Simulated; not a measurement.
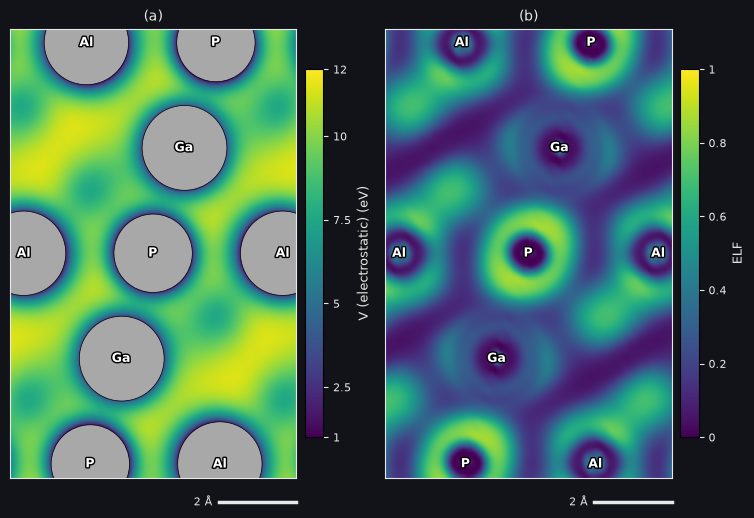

Figure 1: AlGa2P3. (a) electrostatic potential (local pseudopotential plus Hartree) felt by an electron; (b) electron localisation function on the (111) plane of the conventional cell. Grey discs cover the atomic cores in the potential map.

Space group Cmmm; a cell that goes back to a database of computed crystals (as listed there, or changed since), not necessarily the ambient phase; started from the CeAl2Cu3-65 prototype, which need not be the ambient phase.

Method: DFT, r2SCAN+rVV10, plane waves, PAW.

Core electrons are frozen (PAW), and the valence fields are smoothed inside the atomic spheres.

**What do the fields say about this system?**

- The plane passes through Al, Ga and P nuclei.
- Ga–P (2.83 Å): the ELF peaks at about 0.85 in the valence shell of P, 0.8 Å from its nucleus, and drops to about 0.20 between the two atoms.
- The features right at Ga lie inside the PAW spheres, where the map follows smoothed inner orbitals and isn't to be read closely.
- Outside the cores the potential energy rises away from the atoms and is highest about 1.9 Å from the nearest atoms; its zero is arbitrary.

The r2SCAN+rVV10 single point behind this (6 atoms in its input) took 36 s of wall time on 2 threads of Arm Neoverse V1, with a peak memory of 0.95 GiB. Launch command: `dft run input.yaml --threads 2 --pin off --max-ram 2211MiB --backend cpu --events-out ev --progress --plain --runs-dir out`. The host was shared, and the program was a development build.
